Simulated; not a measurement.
**LaGa2: what a guessed cell relaxes into**

Aim: relax a trial structure of LaGa2 and see where it ends.

Method: DFT PBE, scalar-relativistic, plane waves, PAW.

## 1. Starting point

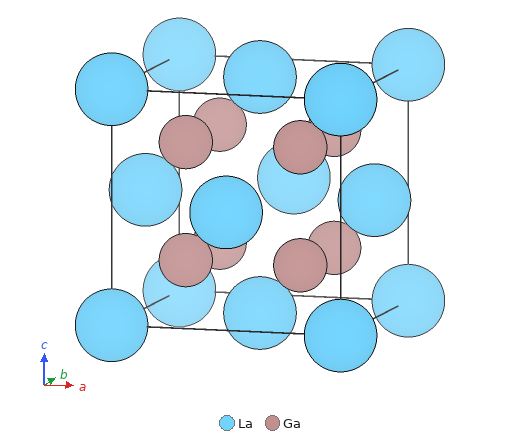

The starting structure, seen slightly off an axis (lanthanum blue, gallium pink). Atoms on the faces are drawn again on the opposite ones. The cell drawn here is the conventional one.

As a file:

```
La Ga
1.0
     0.00000    3.14945    3.14945
     3.14945    0.00000    3.14945
     3.14945    3.14945    0.00000
La Ga
1 2
Direct
  0.00000 0.00000 0.00000
  0.25000 0.25000 0.25000
  0.75000 0.75000 0.75000
```

The cell is invented: species swapped into a database cell of Sb2Au (Fm-3m, No. 225), with Ga on the Sb sites and La on the Au sites. Lengths come from tabulated atomic sizes and are only a guess.

## 2. A first look at the guess

Input file input.yaml:

```yaml
crystal:
  lattice:
    - [0.0, 3.14945415, 3.14945415]
    - [3.14945415, 0.0, 3.14945415]
    - [3.14945415, 3.14945415, 0.0]
  atoms:
    - { symbol: La, position: [0.0, 0.0, 0.0] }
    - { symbol: Ga, position: [0.25, 0.25, 0.25] }
    - { symbol: Ga, position: [0.75, 0.75, 0.75] }
basis:
  ecutwfc: 420
kpoints:
  mp_grid: { grid: [6, 6, 6] }
hamiltonian:
  xc: pbe
scf:
  occupations: { method: gaussian, width: 0.1 }
  lower_state_search: "off"
output:
  forces: true
  stress: true
  eigenvalues: true
```

Command:

```sh
dft run input.yaml --threads 1 --pin off --max-ram 2048MiB --backend cpu --events-out ev --progress --plain --runs-dir out
```

The program printed, shortened:

```text
Warning: RAYON_NUM_THREADS=1 ignored (pool sized by the plan → 1); use --threads N
[...]
Pseudopotentials: kind: paw
Pseudopotential: La, paw, valence charge 11, recommended cutoff 420 eV (normal), La.paw
Pseudopotential: Ga, paw, valence charge 13, recommended cutoff 420 eV (normal), Ga.paw
Functional definition: PBE
[...]
Crystal: 3 atoms, lattice volume = 62.479 Å³
Basis set: ecut = 420 eV, 1243 PW (Γ), exchange–correlation on 60×60×60 points (8 copies of the dense FFT grid, shifted against one another)
Bands: 23, of which v1, the nominal top of the filled ones, is band 19 counted from 1 (18 counted from 0)
Symmetry: 48 space group operations
Space group: Fm-3m (ITA 225), of the structure as read, at distance tolerance 4.0e-5 Å
k-points: 16 of 216
[...]
SCF iter   1: F=—  HF=-13814.781304 eV  |F-HF|=—  |Δ(HF+E_count)|=         —  Δρ=3.49e-3  dr2=8.31e-3  ethr=1.77e-3  ⟨swp⟩=4.6  Hψ=1533  notcnv=0
[...]
SCF iter   6: F=-13814.781027 eV  HF=-13814.781027 eV  |F-HF|=3.83e-8  |Δ(HF+E_count)|=   7.61e-7  Δρ=8.16e-6  dr2=2.70e-8  ethr=2.70e-10  ⟨swp⟩=7.3  Hψ=1782  notcnv=0
[...]
SCF converged after 6 iterations
Free energy (F): -13814.781027 eV
[...]
E sigma→0 (E₀):  -13814.776454 eV
Entropy (-TS):   -0.009146 eV (-3.049 meV/atom)
Fermi energy:    12.279918 eV
[...]
--- Forces (eV/Å), atoms counted from 1 ---
  atom   1  La    -0.00000000     0.00000000    -0.00000000
  atom   2  Ga    -0.00000000     0.00000000     0.00000000
  atom   3  Ga    -0.00000000    -0.00000000     0.00000000
[...]
--- Stress (GPa, compression-positive) ---
       27.616195      -0.000000       0.000000
       -0.000000      27.616195      -0.000000
       -0.000000      -0.000000      27.616195
  P = ⅓ Tr σ = 27.6162 GPa (276.162 kbar)
--- Band table (eV; the first three rows and the last of 16) ---
  k-point 0: bands = ["-19.6447", "-4.1454", "-4.1454", "-4.1454", "-2.7093", "-2.7093", "-2.5456", "-2.5456", "-2.5456", "-2.4352", "-2.4352", "-1.9806", "-1.9806", "-1.9806", "3.8685", "9.8210", "9.8210", "9.8210", "9.9264", "14.3870", "14.3870", "14.3918", "14.3918"]
[...]
```

Run time: 1.7 s. Hardware: 1 thread of Arm Neoverse V2, shared host; peak memory 0.33 GiB.

Read-out: pressure 27.6 GPa, largest force 0.00 eV/Å, gap on this mesh none (metal). A guess like this is first relaxed loosely on the coarse mesh.

## 3. A loose first relaxation

input.yaml, as its differences from that of step 2:

```diff
@@ -22 +22,6 @@
   eigenvalues: true
+relax:
+  adjacent_minimum: "off"
+  f_tol: 0.04
+  max_steps: 70
+  cell: { stress_tol: 0.4 }
```

Command:

```sh
dft run input.yaml --threads 1 --pin off --max-ram 2048MiB --backend cpu --events-out ev --progress --plain --runs-dir out
```

The program printed:

```text
Warning: RAYON_NUM_THREADS=1 ignored (pool sized by the plan → 1); use --threads N
Engine: dft, aarch64-unknown-linux-gnu
[... 4 set-up lines as earlier in the session ...]
  parameter kappa = 0.804
  parameter beta = 0.06672455060314922
  exchange = pbe_x(kappa = kappa, mu = beta*pi^2/3)
  correlation = pbe_c(beta = beta)
Crystal: 3 atoms, lattice volume = 62.479 Å³
Basis set: ecut = 420 eV, 1243 PW (Γ), exchange–correlation on 60×60×60 points (8 copies of the dense FFT grid, shifted against one another)
Bands: 23, of which v1, the nominal top of the filled ones, is band 19 counted from 1 (18 counted from 0)
[... 2 set-up lines as earlier in the session ...]
k-points: 16 of 216
Non-local potential: La, projectors of the file, l = 0: 3, l = 1: 2, l = 2: 2, l = 3: 3
Non-local potential: Ga, projectors of the file, l = 0: 2, l = 1: 2, l = 2: 3, l = 3: 1
PAW form: soft (Blöchl's): semilocal exchange-correlation on the pseudo side does not see the compensation charge
PAW one-centre angular grid: La, 590 points (default); XC on 64 Gauss nodes
PAW one-centre angular grid: Ga, 590 points (default); XC on 64 Gauss nodes
Initial density: superposition of atomic densities (neutral atoms: chi_scale 0, normalization atom), corrected by the library's trained network
Initial wavefunctions: pseudopotential atomic-orbital guess
Functional: x = pbe(κ = 0.804, μ = 0.2195149727645171), c = pbe(β = 0.06672455060314922)
SCF iter   1: F=—  HF=-13814.781304 eV  |F-HF|=—  |Δ(HF+E_count)|=         —  Δρ=3.49e-3  dr2=8.31e-3  ethr=1.77e-3  ⟨swp⟩=4.6  Hψ=1533  notcnv=0
preconditioner: auto → none  [insulator: Δε(μ)=0.223 eV  Ē_g=14.130 eV  σ=0.100 eV  W_gap=0.61  n_scr=14 (ndim 8)  ℏωp=27.8 eV  f_vac=0.007  D(μ)=1.84/eV (n_scr^D=14)  ε∞_Penn≈4.9]
SCF iter   2: F=—  HF=-13814.780600 eV  |F-HF|=—  |Δ(HF+E_count)|=   7.04e-4  Δρ=1.65e-3  dr2=1.18e-3  ethr=2.25e-5  ⟨swp⟩=2.0  Hψ=844  notcnv=0  defer=3
SCF iter   3: F=—  HF=-13814.780922 eV  |F-HF|=—  |Δ(HF+E_count)|=   3.22e-4  Δρ=6.51e-4  dr2=2.34e-4  ethr=3.19e-6  ⟨swp⟩=2.7  Hψ=702  notcnv=0  defer=3
SCF iter   4: F=—  HF=-13814.781019 eV  |F-HF|=—  |Δ(HF+E_count)|=   9.65e-5  Δρ=1.47e-4  dr2=1.01e-5  ethr=6.34e-7  ⟨swp⟩=2.0  Hψ=597  notcnv=0  defer=3
SCF iter   5: F=—  HF=-13814.781026 eV  |F-HF|=—  |Δ(HF+E_count)|=   7.43e-6  Δρ=4.68e-5  dr2=7.83e-7  ethr=2.73e-8  ⟨swp⟩=2.0  Hψ=659  notcnv=0  defer=3
SCF iter   6: F=-13814.781027 eV  HF=-13814.781027 eV  |F-HF|=3.83e-8  |Δ(HF+E_count)|=   7.61e-7  Δρ=8.16e-6  dr2=2.70e-8  ethr=2.70e-10  ⟨swp⟩=7.3  Hψ=1782  notcnv=0
SCF 1 converged in 6 iterations: F = -13814.781027 eV  dr2 = 2.70e-8
relax step   1: F+E_penalty+E_count = -13814.78102684 eV  Δ(F+E_penalty+E_count) = +0.000e0 eV  max|allowed force component| = 9.637e-19 eV/Å  Δτ_max = 0.0000 Å  P = +27.616 GPa  Ω = 62.479 Å³  (6 SCF iters, dr2 threshold 1.00e-7 eV, accepted)
Crystal: 3 atoms, lattice volume = 72.070 Å³
Basis set: ecut = 420 eV, 1411 PW (Γ), exchange–correlation on 60×60×60 points (8 copies of the dense FFT grid, shifted against one another)
Initial density: handed on by an earlier stage of this run
Initial wavefunctions: those handed on with the density
iter 1 solved again at ethr=1.71e-4 eV; its pass at ethr=3.10e-3 eV (dr2=6.31e-2 eV) is discarded
SCF iter   1: F=—  HF=-13815.934583 eV  |F-HF|=—  |Δ(HF+E_count)|=         —  Δρ=8.32e-3  dr2=6.33e-2  ethr=1.71e-4  ⟨swp⟩=1.1  Hψ=2744  notcnv=0
preconditioner: auto → LDOS  [metal: Δε(μ)=0.050 eV  Ē_g=13.989 eV  σ=0.100 eV  W_gap=0.27  n_scr=14 (ndim 8)  ℏωp=25.9 eV  f_vac=0.021  D(μ)=2.13/eV (n_scr^D=14)  β→1.0]
SCF iter   2: F=—  HF=-13815.920526 eV  |F-HF|=—  |Δ(HF+E_count)|=   1.41e-2  Δρ=6.52e-3  dr2=1.71e-2  ethr=1.71e-4  ⟨swp⟩=2.8  Hψ=699  notcnv=0
SCF iter   3: F=—  HF=-13815.912839 eV  |F-HF|=—  |Δ(HF+E_count)|=   7.69e-3  Δρ=2.56e-3  dr2=3.98e-3  ethr=4.61e-5  ⟨swp⟩=2.9  Hψ=868  notcnv=0
SCF iter   4: F=—  HF=-13815.909880 eV  |F-HF|=—  |Δ(HF+E_count)|=   2.96e-3  Δρ=8.07e-4  dr2=5.45e-4  ethr=1.07e-5  ⟨swp⟩=2.1  Hψ=614  notcnv=0
SCF iter   5: F=—  HF=-13815.909626 eV  |F-HF|=—  |Δ(HF+E_count)|=   2.53e-4  Δρ=1.44e-4  dr2=2.02e-5  ethr=1.47e-6  ⟨swp⟩=2.0  Hψ=604  notcnv=0
SCF iter   6: F=—  HF=-13815.909604 eV  |F-HF|=—  |Δ(HF+E_count)|=   2.23e-5  Δρ=2.07e-5  dr2=2.42e-7  ethr=8.11e-10  ⟨swp⟩=6.9  Hψ=2387  notcnv=0
SCF iter   7: F=-13815.909604 eV  HF=-13815.909604 eV  |F-HF|=4.59e-9  |Δ(HF+E_count)|=   5.71e-8  Δρ=2.77e-6  dr2=7.41e-9  ethr=6.55e-10  ⟨swp⟩=3.1  Hψ=1608  notcnv=0
SCF 2 converged in 7 iterations: F = -13815.909604 eV  dr2 = 7.41e-9
relax step   2: F+E_penalty+E_count = -13815.90960396 eV  Δ(F+E_penalty+E_count) = -1.129e0 eV  max|allowed force component| = 2.409e-17 eV/Å  Δτ_max = 0.0000 Å  P = +11.804 GPa  Ω = 72.070 Å³  energy of the carried Pulay correction = -1.774e-3 eV  (7 SCF iters, dr2 threshold 3.00e-7 eV, accepted)
Crystal: 3 atoms, lattice volume = 81.360 Å³
Basis set: ecut = 420 eV, 1639 PW (Γ), exchange–correlation on 60×60×60 points (8 copies of the dense FFT grid, shifted against one another)
iter 1 solved again at ethr=1.20e-4 eV; its pass at ethr=3.10e-3 eV (dr2=4.44e-2 eV) is discarded
SCF iter   1: F=—  HF=-13816.338990 eV  |F-HF|=—  |Δ(HF+E_count)|=         —  Δρ=6.02e-3  dr2=4.46e-2  ethr=1.20e-4  ⟨swp⟩=1.8  Hψ=2916  notcnv=0
preconditioner: auto → LDOS  [metal: Δε(μ)=0.038 eV  Ē_g=13.712 eV  σ=0.100 eV  W_gap=0.21  n_scr=14 (ndim 8)  ℏωp=24.4 eV  f_vac=0.029  D(μ)=2.42/eV (n_scr^D=14)  β→1.0]
SCF iter   2: F=—  HF=-13816.327283 eV  |F-HF|=—  |Δ(HF+E_count)|=   1.17e-2  Δρ=4.38e-3  dr2=9.25e-3  ethr=1.20e-4  ⟨swp⟩=2.5  Hψ=671  notcnv=0
SCF iter   3: F=—  HF=-13816.324515 eV  |F-HF|=—  |Δ(HF+E_count)|=   2.77e-3  Δρ=2.17e-3  dr2=3.22e-3  ethr=2.50e-5  ⟨swp⟩=3.0  Hψ=823  notcnv=0
SCF iter   4: F=—  HF=-13816.322400 eV  |F-HF|=—  |Δ(HF+E_count)|=   2.11e-3  Δρ=8.96e-4  dr2=6.82e-4  ethr=8.69e-6  ⟨swp⟩=2.2  Hψ=639  notcnv=0
SCF iter   5: F=—  HF=-13816.322075 eV  |F-HF|=—  |Δ(HF+E_count)|=   3.25e-4  Δρ=1.68e-4  dr2=2.76e-5  ethr=1.84e-6  ⟨swp⟩=2.0  Hψ=602  notcnv=0
SCF iter   6: F=—  HF=-13816.322030 eV  |F-HF|=—  |Δ(HF+E_count)|=   4.54e-5  Δρ=2.31e-5  dr2=3.36e-7  ethr=7.45e-8  ⟨swp⟩=2.0  Hψ=655  notcnv=0
SCF iter   7: F=-13816.322030 eV  HF=-13816.322030 eV  |F-HF|=4.61e-9  |Δ(HF+E_count)|=   5.80e-8  Δρ=2.50e-6  dr2=8.26e-9  ethr=8.11e-10  ⟨swp⟩=7.9  Hψ=2053  notcnv=0
SCF 3 converged in 7 iterations: F = -13816.322030 eV  dr2 = 8.26e-9
relax step   3: F+E_penalty+E_count = -13816.32202986 eV  Δ(F+E_penalty+E_count) = -4.124e-1 eV  max|allowed force component| = 3.315e-17 eV/Å  Δτ_max = 0.0000 Å  P = +3.199 GPa  Ω = 81.360 Å³  energy of the carried Pulay correction = -3.269e-3 eV  (7 SCF iters, dr2 threshold 3.00e-7 eV, accepted)
[... 11 lines left out ...]
relax step   4: F+E_penalty+E_count = -13816.36770434 eV  Δ(F+E_penalty+E_count) = -4.567e-2 eV  max|allowed force component| = 2.891e-17 eV/Å  Δτ_max = 0.0000 Å  P = +0.503 GPa  Ω = 85.450 Å³  energy of the carried Pulay correction = -3.869e-3 eV  (6 SCF iters, dr2 threshold 3.00e-7 eV, accepted)
[... 9 lines left out ...]
relax step   5: F+E_penalty+E_count = -13816.36888087 eV  Δ(F+E_penalty+E_count) = -1.177e-3 eV  max|allowed force component| = 3.238e-17 eV/Å  Δτ_max = 0.0000 Å  P = -0.039 GPa  Ω = 86.357 Å³  energy of the carried Pulay correction = -3.997e-3 eV  (5 SCF iters, dr2 threshold 3.00e-7 eV, accepted)
[... 12 lines left out ...]
relax step   6: F+E_penalty+E_count = -13816.39434795 eV  Δ(F+E_penalty+E_count) = -2.547e-2 eV  max|allowed force component| = 3.277e-17 eV/Å  Δτ_max = 0.0000 Å  P = +0.639 GPa  Ω = 86.357 Å³  stress off target by 6.39e-1 GPa  SCF on the basis re-selected at this cell (its energy is not comparable with the rows above)  (7 SCF iters)
[... 11 lines left out ...]
relax step   7: F+E_penalty+E_count = -13816.39678861 eV  Δ(F+E_penalty+E_count) = -2.441e-3 eV  max|allowed force component| = 3.354e-17 eV/Å  Δτ_max = 0.0000 Å  P = +0.128 GPa  Ω = 87.443 Å³  energy of the carried Pulay correction = -1.391e-4 eV  (6 SCF iters, dr2 threshold 3.00e-7 eV, accepted)
iter 1 solved again at ethr=2.98e-8 eV; its pass at ethr=3.10e-3 eV (dr2=1.10e-5 eV) is discarded
SCF iter   1: F=—  HF=-13816.395677 eV  |F-HF|=—  |Δ(HF+E_count)|=         —  Δρ=2.68e-4  dr2=1.63e-6  ethr=2.98e-8  ⟨swp⟩=3.7  Hψ=2657  notcnv=0
preconditioner: auto → LDOS  [metal: Δε(μ)=0.020 eV  Ē_g=13.357 eV  σ=0.100 eV  W_gap=0.11  n_scr=14 (ndim 8)  ℏωp=23.5 eV  f_vac=0.024  D(μ)=2.58/eV (n_scr^D=14)  β→1.0]
SCF iter   2: F=—  HF=-13816.396908 eV  |F-HF|=—  |Δ(HF+E_count)|=   1.23e-3  Δρ=1.05e-5  dr2=1.74e-7  ethr=4.39e-9  ⟨swp⟩=3.7  Hψ=683  notcnv=0
SCF iter   3: F=—  HF=-13816.396908 eV  |F-HF|=—  |Δ(HF+E_count)|=   1.04e-7  Δρ=7.29e-6  dr2=5.23e-8  ethr=4.70e-10  ⟨swp⟩=2.0  Hψ=602  notcnv=0
SCF iter   4: F=—  HF=-13816.396908 eV  |F-HF|=—  |Δ(HF+E_count)|=   1.37e-8  Δρ=5.17e-6  dr2=1.90e-8  ethr=1.41e-10  ⟨swp⟩=2.0  Hψ=609  notcnv=0
SCF iter   5: F=—  HF=-13816.396908 eV  |F-HF|=—  |Δ(HF+E_count)|=   3.25e-8  Δρ=2.08e-6  dr2=2.93e-9  ethr=5.14e-11  ⟨swp⟩=2.0  Hψ=602  notcnv=0
SCF iter   6: F=-13816.396908 eV  HF=-13816.396908 eV  |F-HF|=1.91e-10  |Δ(HF+E_count)|=   9.60e-9  Δρ=4.57e-7  dr2=1.41e-10  ethr=5.19e-12  ⟨swp⟩=4.1  Hψ=1302  notcnv=0
SCF 8 converged in 6 iterations: F = -13816.396908 eV  dr2 = 1.41e-10
relax step   8: F+E_penalty+E_count = -13816.39690781 eV  Δ(F+E_penalty+E_count) = -1.192e-4 eV  max|allowed force component| = 3.315e-17 eV/Å  Δτ_max = 0.0000 Å  P = +0.125 GPa  Ω = 87.443 Å³  stress off target by 1.25e-1 GPa  SCF on the basis re-selected at this cell (its energy is not comparable with the rows above)  (6 SCF iters)
basis re-selected at this cell: Δ(F+E_penalty+E_count) = -1.192e-4 eV, ΔP = -0.003 GPa vs the last step (what re-selecting the basis moved, of the pressure what is left beyond the Pulay correction that the steps carried, after the strain that the cell walked since its last selection, with what the two solves' SCF thresholds leave and, on support functions, any second-order correction that the steps lacked; it is no measure of the basis error at this ecutwfc). This SCF's stress stands 1.25e-1 GPa from its target on what of the cell is left free (relax.cell.stress_tol is 4.00e-1 GPa) and its largest allowed force component is 3.32e-17 eV/Å (relax.f_tol is 4.00e-2 eV/Å): within both
SCF converged after 6 iterations
Free energy (F): -13816.396908 eV
Harris-Foulkes:  -13816.396908 eV  (|F-HF|=1.91e-10)
Internal energy: -13816.384010 eV  (E = F + TS)
E sigma→0 (E₀):  -13816.390459 eV
Entropy (-TS):   -0.012898 eV (-4.299 meV/atom)
Fermi energy:    7.871406 eV
--- Per-component energies (eV) ---
  E_band       = -187.542249
  E_kinetic    = 421.501931
  E_local      = -4620.775621  (includes V_loc(G=0)·N_el)
  E_nonlocal   = 936.733178
  E_hartree    = 2103.691445
  E_xc         = -277.775571
  E_vxc        = -263.241450  (∫ρ·V_xc dr)
  E_paw        = -9384.172375  (= ΣΔE_a)
  E_vpaw       = -869.142514  (= ΣTr[D̂ρ^β])
  E_aug_tail   = -0.000259  (compensation charges beyond the density's cutoff)
  E_ewald      = -2995.586737
  E_smearing   = -0.012898  (= −TS)
  E_closure    = 0.000000  (closes the sum)
  Σ components = -13816.396908   (vs F -13816.396908, Δ=0.00e0)
--- Forces (eV/Å), atoms counted from 1 ---
  atom   1  La    -0.00000000     0.00000000     0.00000000
  atom   2  Ga     0.00000000     0.00000000     0.00000000
  atom   3  Ga     0.00000000    -0.00000000    -0.00000000
  max |Σ_I F_I| component: 1.16e-18 eV/Å
--- Stress (GPa, compression-positive) ---
        0.124631      -0.000000      -0.000000
       -0.000000       0.124631      -0.000000
       -0.000000      -0.000000       0.124631
  P = ⅓ Tr σ = 0.1246 GPa (1.246 kbar)
--- Band table (eV; the first three rows and the last of 16) ---
  k-point 0: bands = ["-24.5848", "-8.4448", "-8.4448", "-8.4448", "-6.6848", "-6.6848", "-6.6309", "-6.6309", "-6.6309", "-6.5815", "-6.5815", "-6.5413", "-6.5413", "-6.5413", "0.5323", "4.8915", "6.3654", "6.3654", "6.3654", "9.6752", "9.6752", "9.6752", "9.8857"]
  k-point 1: bands = ["-24.5830", "-8.4683", "-8.4450", "-8.4450", "-6.6777", "-6.6777", "-6.6399", "-6.6356", "-6.6356", "-6.5887", "-6.5887", "-6.5645", "-6.5445", "-6.5445", "0.8306", "4.0776", "6.5497", "6.5497", "7.4602", "9.2170", "9.2170", "9.6110", "10.0613"]
  k-point 2: bands = ["-24.5795", "-8.5150", "-8.4454", "-8.4454", "-6.6588", "-6.6588", "-6.6537", "-6.6463", "-6.6463", "-6.6114", "-6.6082", "-6.6082", "-6.5490", "-6.5490", "1.5075", "3.2944", "6.8953", "6.8953", "8.5139", "8.9971", "8.9971", "9.5436", "10.1053"]
  k-point 15: bands = ["-24.5755", "-8.5299", "-8.4776", "-8.4519", "-6.6686", "-6.6589", "-6.6554", "-6.6467", "-6.6430", "-6.6333", "-6.6145", "-6.6023", "-6.5923", "-6.5823", "2.7628", "2.8343", "5.7496", "6.9319", "8.2832", "9.0435", "9.5447", "9.8117", "10.0711"]
--- Relaxed structure (6 steps of the walk, 6 accepted, 2 SCFs on fresh bases) ---
  F+E_penalty+E_count = -13816.39690781 eV   max|allowed force component| = 3.315e-17 eV/Å   (the final SCF, on the basis selected at the relaxed cell)
  cell:  # Å, volume = 87.4429 Å³
    - [9.872283424473884e-34, 3.5228824007838013, 3.5228824007838013]
    - [3.5228824007838013, 1.1400894812865205e-33, 3.5228824007838013]
    - [3.5228824007838013, 3.5228824007838013, -3.8215290246716934e-35]
  atoms:
    - { symbol: La, position: [4.2868896517166975e-34, -3.3199889133320684e-34, -2.429925332170154e-34] }
    - { symbol: Ga, position: [0.25, 0.25, 0.25] }
    - { symbol: Ga, position: [0.75, 0.75, 0.75] }
```

Run time: 18 s. Hardware: 1 thread of Arm Neoverse V2, shared host; peak memory 0.38 GiB.

Relaxation path:

```csv
step,energy from step 1 (eV/cell),largest force component (eV/Å),pressure (GPa),volume (Å³)
1,0.0000,0.0000,27.62,62.48
2,-1.1286,0.0000,11.80,72.07
3,-1.5410,0.0000,3.20,81.36
4,-1.5867,0.0000,0.50,85.45
5,-1.5879,0.0000,-0.04,86.36
6,-1.6133,0.0000,0.64,86.36
7,-1.6158,0.0000,0.13,87.44
8,-1.6159,0.0000,0.12,87.44
```

Step 1 is the start. Steps 6, 8 each repeat the geometry before them on a plane-wave basis chosen anew, so the energy can jump there without any move.

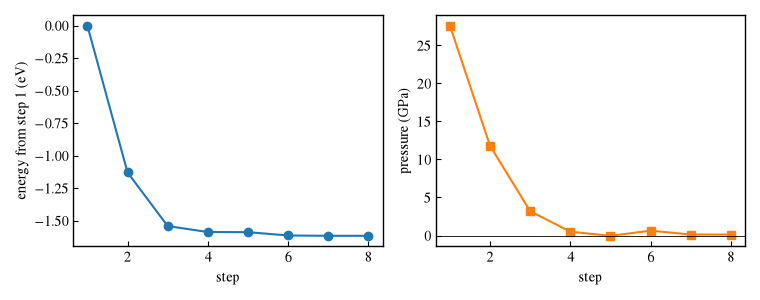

Energy and pressure along the relaxation.

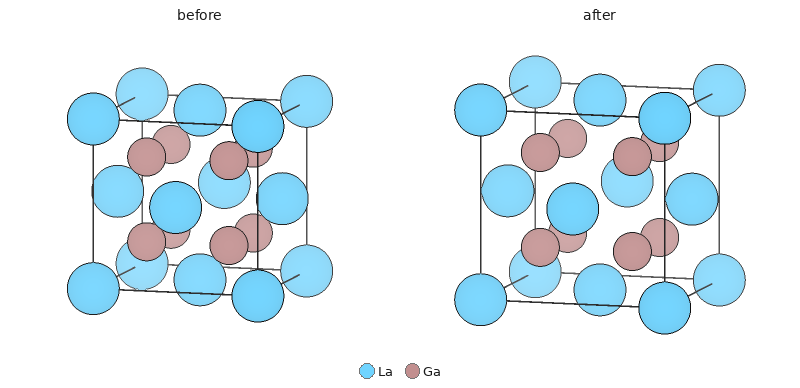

The structure before (left) and after (right) the relaxation, drawn at the same scale.

Lengths and angles in the start's conventional setting:

|  | before | after | change |
| --- | --- | --- | --- |
| a (Å) | 6.299 | 7.046 | +11.9 % |
| b (Å) | 6.299 | 7.046 | +11.9 % |
| c (Å) | 6.299 | 7.046 | +11.9 % |
| volume (Å³/atom) | 20.83 | 29.15 | +40.0 % |
| shortest distance (Å) | 2.728 | 3.051 | +11.9 % |
| space group (0.01 Å) | Fm-3m | Fm-3m | same |

The run keeps the 48 symmetry operations of the start, so it could not have lowered the symmetry.

[end of part 1 of 2]
